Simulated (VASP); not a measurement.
**Band-structure run, with input and output: Zn2SnN2 (part 1 of 2)**

Zn2SnN2 (P-6m2, 5 atoms in the cell), computed with Kohn-Sham DFT of a periodic cell, PBE, spin-orbit coupling, VASP PAW PBE potentials, recommended, no spin polarisation (VASP 6.6.1).

The structure was built on a prototype by a generator; it need not be a known phase.

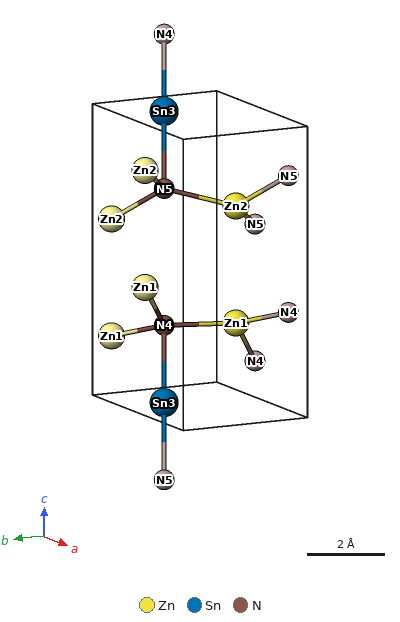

Fig. 1: The input geometry (ball-and-stick view of the cell of the calculation, seen at an oblique angle; neighbours outside the cell are drawn fainter; atoms are numbered from 1 in the order of the input). An atom can appear more than once, as a periodic image. Near neighbours in the periodic cell (some may lie outside the picture): Zn has 3 N at 1.97 Å; Sn has 2 N at 2.20 Å; N has 1 Sn at 2.20 Å and 3 Zn at 1.97 Å.

INCAR
```
SYSTEM = Zn2SnN2
PREC = Accurate
ENCUT = 520
EDIFF = 1E-7
ISMEAR = 0
SIGMA = 0.1
LREAL = .FALSE.
LASPH = .TRUE.
NELM = 80
ALGO = Normal
ISIF = 2
LWAVE = .FALSE.
LCHARG = .FALSE.
LNONCOLLINEAR = .TRUE.
MAGMOM = 0 0 0 0 0 0 0 0 0 0 0 0 0 0 0
LORBIT = 11
LSORBIT = .TRUE.
GGA_COMPAT = .FALSE.
GGA = PE
NBANDS = 63
KPAR = 4
```

KPOINTS
```
regular mesh
0
G
  10 10 4
  0 0 0
```

KPOINTS_OPT
```
path GMKGALHA,LM,KH
15
line-mode
reciprocal
 0.0000000000  0.0000000000  0.0000000000  G
 0.5000000000  0.0000000000  0.0000000000  M

 0.5000000000  0.0000000000  0.0000000000  M
 0.3333333333  0.3333333333  0.0000000000  K

 0.3333333333  0.3333333333  0.0000000000  K
 0.0000000000  0.0000000000  0.0000000000  G

 0.0000000000  0.0000000000  0.0000000000  G
 0.0000000000  0.0000000000  0.5000000000  A

 0.0000000000  0.0000000000  0.5000000000  A
 0.5000000000  0.0000000000  0.5000000000  L

 0.5000000000  0.0000000000  0.5000000000  L
 0.3333333333  0.3333333333  0.5000000000  H

 0.3333333333  0.3333333333  0.5000000000  H
 0.0000000000  0.0000000000  0.5000000000  A

 0.5000000000  0.0000000000  0.5000000000  L
 0.5000000000  0.0000000000  0.0000000000  M

 0.3333333333  0.3333333333  0.0000000000  K
 0.3333333333  0.3333333333  0.5000000000  H
```

POSCAR
```
Zn2SnN2
1.0
    3.3784090000      0.0000000000      0.0000000000
   -1.6892050000      2.9257880000      0.0000000000
    0.0000000000      0.0000000000      8.3110000000
Zn Sn N
2 1 2
Direct
    0.6666670000      0.3333330000      0.2991900000
    0.6666670000      0.3333330000      0.7008100000
    0.3333330000      0.6666670000      0.0000000000
    0.3333330000      0.6666670000      0.2651870000
    0.3333330000      0.6666670000      0.7348130000
```

Launch command:
```bash
cat potpaw_PBE.64/Zn/POTCAR potpaw_PBE.64/Sn_d/POTCAR potpaw_PBE.64/N/POTCAR > POTCAR
mpirun -np 4 vasp_ncl > vasp.out
```

OSZICAR
```
N       E                     dE             d eps       ncg     rms          rms(c)
DAV:   1     0.530713469824E+03    0.53071E+03   -0.21843E+04  8540   0.224E+03
DAV:   2     0.821020944021E+02   -0.44861E+03   -0.42316E+03  8316   0.611E+02
DAV:   3    -0.167353793541E+02   -0.98837E+02   -0.94263E+02  9035   0.223E+02
DAV:   4    -0.258232766135E+02   -0.90879E+01   -0.88943E+01  9688   0.697E+01
DAV:   5    -0.260985785996E+02   -0.27530E+00   -0.27459E+00  9509   0.132E+01    0.157E+01
DAV:   6    -0.209679839312E+02    0.51306E+01   -0.12878E+01 14823   0.689E+01    0.828E+00
DAV:   7    -0.211833887172E+02   -0.21540E+00   -0.59004E+00  9195   0.170E+01    0.564E+00
DAV:   8    -0.211321577935E+02    0.51231E-01   -0.72939E-01 12960   0.798E+00    0.210E+00
DAV:   9    -0.211017294088E+02    0.30428E-01   -0.14377E-01 10590   0.571E+00    0.367E-01
DAV:  10    -0.211027837954E+02   -0.10544E-02   -0.26418E-02  9479   0.150E+00    0.264E-01
DAV:  11    -0.211030472420E+02   -0.26345E-03   -0.17753E-03 10679   0.327E-01    0.162E-01
DAV:  12    -0.211030665844E+02   -0.19342E-04   -0.19144E-03 11997   0.358E-01    0.759E-02
DAV:  13    -0.211030011422E+02    0.65442E-04   -0.38678E-04  9966   0.178E-01    0.355E-02
DAV:  14    -0.211029879265E+02    0.13216E-04   -0.67654E-05 10345   0.682E-02    0.125E-02
DAV:  15    -0.211029916013E+02   -0.36748E-05   -0.23143E-05  9450   0.299E-02    0.457E-03
DAV:  16    -0.211029917634E+02   -0.16215E-06   -0.24089E-06  9626   0.150E-02    0.212E-03
DAV:  17    -0.211029919272E+02   -0.16376E-06   -0.37580E-07  9420   0.466E-03    0.179E-03
DAV:  18    -0.211029918675E+02    0.59726E-07   -0.26784E-07  8327   0.320E-03
   1 F= -.21102992E+02 E0= -.21100424E+02  d E =-.513531E-02  mag=     0.0000    -0.0000     0.0000
       N       E                     dE             ncg
DAV:   1     0.187414813898E+05   -0.35521E+05     8704
DAV:   2    -0.105000846383E+05   -0.29242E+05     8316
DAV:   3    -0.166339191966E+05   -0.61338E+04     9174
DAV:   4    -0.171330466336E+05   -0.49913E+03     9668
DAV:   5    -0.171473711756E+05   -0.14325E+02     9708
DAV:   6    -0.171479462468E+05   -0.57507E+00    10981
DAV:   7    -0.171479694799E+05   -0.23233E-01    10947
DAV:   8    -0.171479700548E+05   -0.57488E-03    11538
DAV:   9    -0.171479700722E+05   -0.17417E-04     9813
DAV:  10    -0.171479700728E+05   -0.53524E-06     6548
DAV:  11    -0.171479700728E+05   -0.18903E-07     6173
       N       E                     dE             ncg
DAV:   1     0.178018170811E+05   -0.82506E+05     8623
DAV:   2    -0.109850722958E+05   -0.28787E+05     8316
DAV:   3    -0.169192749033E+05   -0.59342E+04     8981
DAV:   4    -0.174020191798E+05   -0.48274E+03     9605
DAV:   5    -0.174167314869E+05   -0.14712E+02     9611
DAV:   6    -0.174173050181E+05   -0.57353E+00    10962
DAV:   7    -0.174173297628E+05   -0.24745E-01    10768
DAV:   8    -0.174173305389E+05   -0.77602E-03    11580
DAV:   9    -0.174173305608E+05   -0.21915E-04     9636
DAV:  10    -0.174173305617E+05   -0.94405E-06     6413
DAV:  11    -0.174173305618E+05   -0.64258E-07     6026
       N       E                     dE             ncg
DAV:   1     0.990482734205E+05   -0.48683E+04      378
DAV:   2     0.977609881780E+05   -0.12873E+04      378
DAV:   3     0.975011416767E+05   -0.25985E+03      414
DAV:   4     0.974794029121E+05   -0.21739E+02      428
DAV:   5     0.974787240423E+05   -0.67887E+00      422
DAV:   6     0.974787005507E+05   -0.23492E-01      541
DAV:   7     0.974786995854E+05   -0.96526E-03      462
DAV:   8     0.974786995446E+05   -0.40841E-04      526
DAV:   9     0.974786995424E+05   -0.22038E-05      412
DAV:  10     0.974786995422E+05   -0.15770E-06      332
DAV:  11     0.974786995422E+05   -0.12806E-07      284
```

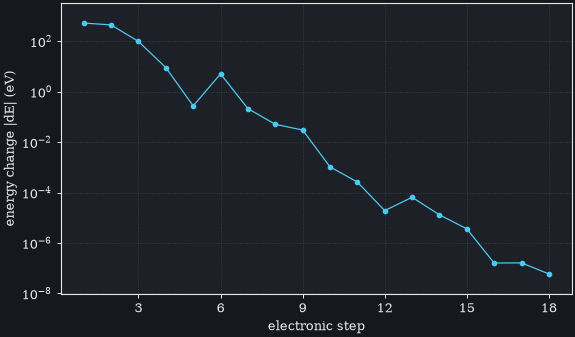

Fig. 2: Convergence of the self-consistent field: energy change |dE| against the electronic step. It takes 18 electronic steps. The density is held fixed in the first few steps, and dE rises again when its update begins.

Parts of OUTCAR
```
SYSTEM = Zn2SnN2
   PREC = Accurate
   ENCUT = 520
   EDIFF = 1E-7
   ISMEAR = 0
   LREAL = .FALSE.
   LASPH = .TRUE.
   NELM = 80
   ISIF = 2
   LNONCOLLINEAR = .TRUE.
   LORBIT = 11
   LSORBIT = .TRUE.
   GGA = PE

 ion  position               nearest neighbor table
   1  0.667  0.333  0.299-   4 1.97   4 1.97   4 1.97   3 3.16   3 3.16   3 3.16
   2  0.667  0.333  0.701-   5 1.97   5 1.97   5 1.97   3 3.16   3 3.16   3 3.16
   3  0.333  0.667  0.000-   4 2.20   5 2.20   1 3.16   2 3.16   1 3.16   2 3.16   1 3.16   2 3.16

   4  0.333  0.667  0.265-   1 1.97   1 1.97   1 1.97   3 2.20
   5  0.333  0.667  0.735-   2 1.97   2 1.97   2 1.97   3 2.20

  LATTYP: Found a hexagonal cell.
 ALAT       =     3.3784090000
 C/A-ratio  =     2.4600337023

  Lattice vectors:

 A1 = (   3.3784090000,   0.0000000000,   0.0000000000)
 A2 = (  -1.6892050000,   2.9257880000,   0.0000000000)
 A3 = (   0.0000000000,   0.0000000000,   8.3110000000)

Analysis of symmetry for initial positions (statically):
=====================================================================
 Subroutine PRICEL returns:
 Original cell was already a primitive cell.

 Routine SETGRP: Setting up the symmetry group for a
 hexagonal supercell.

 Subroutine GETGRP returns: Found 12 space group operations
 (whereof 12 operations were pure point group operations)
 out of a pool of 24 trial point group operations.

The static configuration has the point symmetry D_3h.

Analysis of symmetry for dynamics (positions and initial velocities):
=====================================================================
 Subroutine PRICEL returns:
 Original cell was already a primitive cell.

 Routine SETGRP: Setting up the symmetry group for a
 hexagonal supercell.

 Subroutine GETGRP returns: Found 12 space group operations
 (whereof 12 operations were pure point group operations)
 out of a pool of 24 trial point group operations.

The dynamic configuration has the point symmetry D_3h.

Analysis of structural, dynamic, and magnetic symmetry:
=====================================================================
 Subroutine PRICEL returns:
 Original cell was already a primitive cell.

 Routine SETGRP: Setting up the symmetry group for a
 hexagonal supercell.

 Subroutine GETGRP returns: Found 12 space group operations
 (whereof 12 operations were pure point group operations)
 out of a pool of 24 trial point group operations.

The overall configuration has the point symmetry D_3h.

 Subroutine INISYM returns: Found 12 space group operations
 (whereof 12 operations are pure point group operations),
 and found     1 'primitive' translations

----------------------------------------------------------------------------------------

                                     Primitive cell

  volume of cell :      82.1502

  direct lattice vectors                    reciprocal lattice vectors
     3.378409000  0.000000000  0.000000000     0.295997317  0.170894182  0.000000000
    -1.689205000  2.925788000  0.000000000     0.000000000  0.341788264  0.000000000
     0.000000000  0.000000000  8.311000000     0.000000000  0.000000000  0.120322464

  length of vectors
     3.378409000  3.378409234  8.311000000     0.341788287  0.341788264  0.120322464

  position of ions in fractional coordinates (direct lattice)
     0.666667000  0.333333000  0.299190000
     0.666667000  0.333333000  0.700810000
     0.333333000  0.666667000  0.000000000
     0.333333000  0.666667000  0.265187000
     0.333333000  0.666667000  0.734813000

  ion indices of the primitive-cell ions
   primitive index   ion index
                 1           1
                 2           2
                 3           3
                 4           4
                 5           5

----------------------------------------------------------------------------------------

 KPOINTS: regular mesh

Automatic generation of k-mesh.
 Grid dimensions read from file:
 generate k-points for:   10   10    4

 Generating k-lattice:

  Cartesian coordinates                     Fractional coordinates (reciprocal lattice)
     0.029599732  0.017089418  0.000000000     0.100000000  0.000000000  0.000000000
     0.000000000  0.034178826  0.000000000     0.000000000  0.100000000  0.000000000
     0.000000000  0.000000000  0.030080616     0.000000000  0.000000000  0.250000000

  Length of vectors
     0.034178829  0.034178826  0.030080616

  Shift w.r.t. Gamma in fractional coordinates (k-lattice)
     0.000000000  0.000000000  0.000000000

 Subroutine IBZKPT returns following result:
 ===========================================

 Found     66 irreducible k-points:

 Following reciprocal coordinates:
            Coordinates               Weight
  0.000000  0.000000  0.000000      1.000000
  0.100000  0.000000  0.000000      3.000000
 -0.100000  0.000000  0.000000      3.000000
  0.200000  0.000000  0.000000      3.000000
 -0.200000  0.000000  0.000000      3.000000
  0.300000  0.000000  0.000000      3.000000
 -0.300000 -0.000000  0.000000      3.000000
  0.400000 -0.000000  0.000000      3.000000
 -0.400000  0.000000  0.000000      3.000000
  0.500000  0.000000  0.000000      3.000000
  0.100000  0.100000  0.000000      6.000000
  0.200000  0.100000  0.000000      6.000000
 -0.200000 -0.100000  0.000000      6.000000
  0.300000  0.100000  0.000000      6.000000
 -0.300000 -0.100000  0.000000      6.000000
  0.400000  0.100000  0.000000      6.000000
 -0.400000 -0.100000  0.000000      6.000000
  0.200000  0.200000  0.000000      6.000000
  0.300000  0.200000  0.000000      6.000000
 -0.300000 -0.200000  0.000000      6.000000
  0.400000  0.200000  0.000000      6.000000
  0.300000  0.300000  0.000000      6.000000
  0.000000  0.000000  0.250000      2.000000
  0.100000  0.000000  0.250000      6.000000
 [... further k-points ...]
   k-points           NKPTS =     66   k-points in BZ     NKDIM =     66   number of bands    NBANDS=     63
   number of dos      NEDOS =    301   number of ions     NIONS =      5
   total plane-waves  NPLWV =  50176
   dimension x,y,z NGX =    28 NGY =   28 NGZ =   64
   dimension x,y,z NGXF=    56 NGYF=   56 NGZF=  128
   ions per type =               2   1   2
   NGX,Y,Z   is equivalent  to a cutoff of  13.78, 13.78, 12.80 a.u.
   NGXF,Y,Z  is equivalent  to a cutoff of  27.56, 27.56, 25.60 a.u.
 SYSTEM =  Zn2SnN2
   PREC   = accura    normal or accurate (medium, high low for compatibility)
   ISTART =      0    job   : 0-new  1-cont  2-samecut
   ICHARG =      2    charge: 1-file 2-atom 10-const
   ISPIN  =      1    spin polarized calculation?
   LNONCOLLINEAR =      T non collinear calculations
   LSORBIT =      T    spin-orbit coupling
   LASPH  =      T    aspherical Exc in radial PAW
   ENCUT  =  520.0 eV  38.22 Ry    6.18 a.u.   6.28  6.28 15.45*2*pi/ulx,y,z
   NELM   =     80;   NELMIN=  2; NELMDL= -5     # of ELM steps
   EDIFF  = 0.1E-06   stopping-criterion for ELM
   LREAL  =      F    real-space projection
   EDIFFG = 0.1E-05   stopping-criterion for IOM
   NSW    =      0    number of steps for IOM
   IBRION =     -1    ionic relax: 0-MD 1-quasi-New 2-CG
   NFREE  =      0    steps in history (QN), initial steepest desc. (CG)
   ISIF   =      2    stress and relaxation
   ISYM   =      2    0-nonsym 1-usesym 2-fastsym
   POTIM  = 0.5000    time-step for ionic-motion
   TEBEG  =    0.0;   TEEND  =   0.0 temperature during run
   PSTRESS=    0.0 pullay stress
   NELECT =      48.0000    total number of electrons
   NUPDOWN=      -1.0000    fix difference up-down
   EMIN   =  10.00;   EMAX   =-10.00  energy-range for DOS
   EFERMI =   0.00;   METHOD = LEGACY
   ISMEAR =     0;   SIGMA  =   0.10  broadening in eV -4-tet -1-fermi 0-gaus
   EFERMI_NEDOS =   21; number of points for ismear=-14 and -15
   IALGO  =     38    algorithm
   IMIX   =      4    mixing-type and parameters
     AMIX     =   0.40;   BMIX     =  1.00
     AMIX_MAG =   1.60;   BMIX_MAG =  1.00
  volume/ion in A,a.u.               =      16.43       110.88
  Fermi-wavevector in a.u.,A,eV,Ry     =   1.368629  2.586334 25.485696  1.873146
  Thomas-Fermi vector in A             =   2.494576
   LORBIT       =     11    0 simple, 1 ext, 2 COOP (PROOUT), +10 PAW based schemes
   GGA     = PE    functional components
   LHFCALC =     F    Hartree Fock is set to
   AEXX    =    0.0000 exact exchange contribution
   IVDW    =     0    specifies the selected vdW correction
   LEPSILON=     F    determine dielectric tensor
   LRPA    =     F    only Hartree local field effects (RPA)
 Gauss-broadening in eV      SIGMA  =   0.10
  energy-cutoff  :      520.00
  volume of cell :       82.15
 maximum number of plane-waves:      4476
 NGX is ok and might be reduce to    28
   NGX = 13   NGY = 13   NGZ = 31

 number of electron      47.9999995 magnetization       0.0000000     -0.0000000     -0.0000000

 number of electron      47.9999995 magnetization       0.0000000      0.0000000      0.0000000

 number of electron      47.9999995 magnetization       0.0000000     -0.0000000      0.0000000

 Free energy of the ion-electron system (eV)
  ---------------------------------------------------
  ext. energy  EPLUGINS =         0.00000000
  ---------------------------------------------------
  free energy    TOTEN  =       -21.10299187 eV

  energy without entropy =      -21.09785655  energy(sigma->0) =      -21.10042421

 E-fermi :   3.6074     XC(G=0): -10.1645     alpha+bet : -9.2710

 val. band max:        3.5951314021   @ k =   0.3000   0.3000   0.2500
 cond. band min:       3.6513059908   @ k =   0.3000   0.3000   0.2500
 fundamental gap:      0.0561745887
 Fermi energy:         3.6074370660

 k-point     1 :       0.0000    0.0000    0.0000
  band No.  band energies     occupation
      1     -18.5602      1.00000
      2     -18.5602      1.00000
      3     -18.4631      1.00000
      4     -18.4631      1.00000
      5     -17.5633      1.00000
      6     -17.5633      1.00000
      7     -17.4640      1.00000
      8     -17.4640      1.00000
      9     -17.3901      1.00000
     10     -17.3901      1.00000
     11     -11.1429      1.00000
     12     -11.1429      1.00000
     13     -10.9288      1.00000
     14     -10.9288      1.00000
     15      -5.4265      1.00000
     16      -5.4265      1.00000
     17      -3.1757      1.00000
     18      -3.1757      1.00000
     19      -3.1515      1.00000
     20      -3.1515      1.00000
     21      -2.9721      1.00000
     22      -2.9721      1.00000
     23      -2.9369      1.00000
     24      -2.9369      1.00000
     25      -2.7244      1.00000
     26      -2.7244      1.00000
     27      -2.4240      1.00000
     28      -2.4240      1.00000
     29      -2.2975      1.00000
     30      -2.2975      1.00000
     31      -2.2204      1.00000
     32      -2.2204      1.00000
     33      -2.1851      1.00000
     34      -2.1851      1.00000
     35      -2.0843      1.00000
     36      -2.0843      1.00000
     37       0.0848      1.00000
     38       0.0848      1.00000
     39       1.2129      1.00000
     40       1.2129      1.00000
     41       3.5051      0.92612
     42       3.5051      0.92612
     43       3.5295      0.86476
     44       3.5295      0.86476
     45       3.6824      0.14446
     46       3.6824      0.14446
     47       3.7198      0.05606
     48       3.7198      0.05606
     49       5.5788      0.00000
     50       5.5788      0.00000
     51       6.1746      0.00000
     52       6.1746      0.00000
     53       8.8873      0.00000
     54       8.8873      0.00000
     55      10.4067      0.00000
     56      10.4067      0.00000
     57      10.7482      0.00000
     58      10.7482      0.00000
     59      11.3621      0.00000
     60      11.3621      0.00000

 k-point     2 :       0.1000    0.0000    0.0000
  band No.  band energies     occupation
      1     -18.5564      1.00000
      2     -18.5564      1.00000
      3     -18.4617      1.00000
      4     -18.4617      1.00000
      5     -17.5576      1.00000
      6     -17.5576      1.00000
      7     -17.4620      1.00000
      8     -17.4620      1.00000
      9     -17.3930      1.00000
     10     -17.3930      1.00000
     11     -11.0598      1.00000
     12     -11.0598      1.00000
     13     -10.8601      1.00000
     14     -10.8601      1.00000
     15      -5.2906      1.00000
     16      -5.2906      1.00000
     17      -3.1631      1.00000
     18      -3.1631      1.00000
     19      -3.1364      1.00000
     20      -3.1364      1.00000
     21      -2.9656      1.00000
     22      -2.9656      1.00000
     23      -2.9157      1.00000
     24      -2.9157      1.00000
     25      -2.7015      1.00000
     26      -2.7015      1.00000
     27      -2.4517      1.00000
     28      -2.4517      1.00000
     29      -2.2861      1.00000
     30      -2.2861      1.00000
     31      -2.2390      1.00000
     32      -2.2390      1.00000
     33      -2.1850      1.00000
     34      -2.1850      1.00000
     35      -2.0583      1.00000
     36      -2.0583      1.00000
     37       0.1809      1.00000
     38       0.1809      1.00000
     39       1.2403      1.00000
     40       1.2403      1.00000
     41       3.0308      1.00000
     42       3.0308      1.00000
     43       3.1314      1.00000
     44       3.1314      1.00000
     45       3.3361      0.99994
     46       3.3361      0.99994
```

Cost: the PBE band structure with spin-orbit coupling behind this (5 atoms in its input) took 8.9 min (wall time) on 4 MPI ranks of Intel Xeon Platinum 8488C (Sapphire Rapids). The host was shared with other jobs, which can slow a run.
